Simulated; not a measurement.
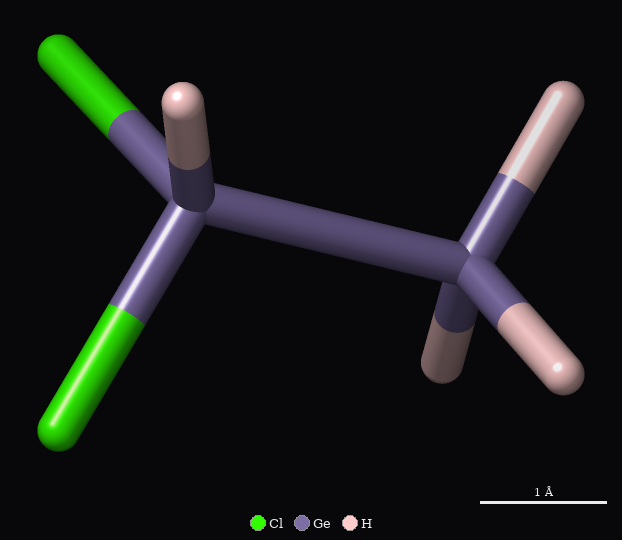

Starting geometry of the run.

The calculation was set up as follows.

```yaml
crystal:
  periodic: [false, false, false]
  atoms:
    - {symbol: Cl, position_ang: [1.194359, -2.291371, -0.804317]}
    - {symbol: Ge, position_ang: [1.032166, -0.421382, 0.253030]}
    - {symbol: Cl, position_ang: [0.961050, -0.882920, 2.356141]}
    - {symbol: Ge, position_ang: [-1.051050, 0.646050, -0.376542]}
    - {symbol: H, position_ang: [2.352909, 0.325719, 0.017657]}
    - {symbol: H, position_ang: [-1.189901, 1.954078, 0.412566]}
    - {symbol: H, position_ang: [-1.019446, 0.932783, -1.883094]}
    - {symbol: H, position_ang: [-2.187989, -0.319857, -0.031241]}
basis:
  gaussian: {orbitals: def2-SVP}
hamiltonian: {xc: {name: BLYP}, dispersion: d3bjatm}
md: {timestep: 1 fs, n_steps: 20, ensemble: nve, temperature: 1500, initial_velocities: maxwell_boltzmann, seed: 581}
```

It was started with:

```sh
dft run in.yaml --threads 4 --pin off --events-out ev --progress --plain --max-ram 10444MiB
```

Output (its end):

```
mean field -138128.99471385 eV, -5076.1469285385 hartree, gradient 3.6e-5 eV, S^2 0.000000; 1 other end points of the search recorded, 0 dependent functions left out
the calculation of the forces begins
reference -138128.99508680 eV, -5076.1469422444 hartree; 51, 51 occupied and 69, 69 virtual orbitals, 1324 factors
md step    19: t =    19.00 fs  T =   853.6 K  F+E_penalty+E_count = -138129.51860106 eV  E_kin = 0.662042 eV  conserved = -138128.85655892 eV  (27 SCF iters, 3 dispersion substeps)
these checks for a lower state are left out or cut short: starts, cluster_reference, orbital_swaps, neighbouring_geometries, increment
1324 factors; their error is unknown
mean field -138128.97482201 eV, -5076.1461975270 hartree, gradient 3.6e-5 eV, S^2 0.000000; 0 other end points of the search recorded, 0 dependent functions left out
the calculation of the forces begins
reference -138128.97519570 eV, -5076.1462112598 hartree; 51, 51 occupied and 69, 69 virtual orbitals, 1324 factors
1324 factors; their error is unknown
mean field -138128.97482201 eV, -5076.1461975270 hartree, gradient 3.6e-5 eV, S^2 0.000000; 1 other end points of the search recorded, 0 dependent functions left out
the calculation of the forces begins
reference -138128.97519570 eV, -5076.1462112598 hartree; 51, 51 occupied and 69, 69 virtual orbitals, 1324 factors
md step    20: t =    20.00 fs  T =   827.7 K  F+E_penalty+E_count = -138129.49767746 eV  E_kin = 0.641950 eV  conserved = -138128.85572737 eV  (26 SCF iters, 3 dispersion substeps)
Total energy: -138129.49805115 eV, -5076.1654258432 hartree
Atom 0 at     1.201779    -2.271967    -0.759983 Å, force     0.196547    -0.947771    -0.691175 eV/Å
Atom 1 at     0.957549    -0.402819     0.205598 Å, force     1.433604     0.835411     1.732481 eV/Å
Atom 2 at     1.023382    -0.938557     2.430981 Å, force     0.182005     0.400137    -0.880478 eV/Å
Atom 3 at    -1.010272     0.637444    -0.372452 Å, force    -1.266574     0.879240    -1.602699 eV/Å
Atom 4 at     2.027293     0.712353    -0.328180 Å, force    -0.167403    -0.902988     0.586008 eV/Å
Atom 5 at    -1.346689     2.018401     0.256856 Å, force     0.068992    -0.194137     0.169251 eV/Å
Atom 6 at    -0.492307     0.960802    -1.858679 Å, force    -0.253119     0.029332     0.433085 eV/Å
Atom 7 at    -2.247570    -0.242039    -0.622293 Å, force    -0.194052    -0.099224     0.253526 eV/Å
Dipole moment:    -0.156633     0.288951    -0.204034 e Å
```

Self-consistency was reached.

Time and hardware: the calculation behind this (8 atoms in its input) took 18 s of wall time on 4 threads of Intel Xeon Platinum 8488C. The host was shared, so the time is rough. The program was a development build.
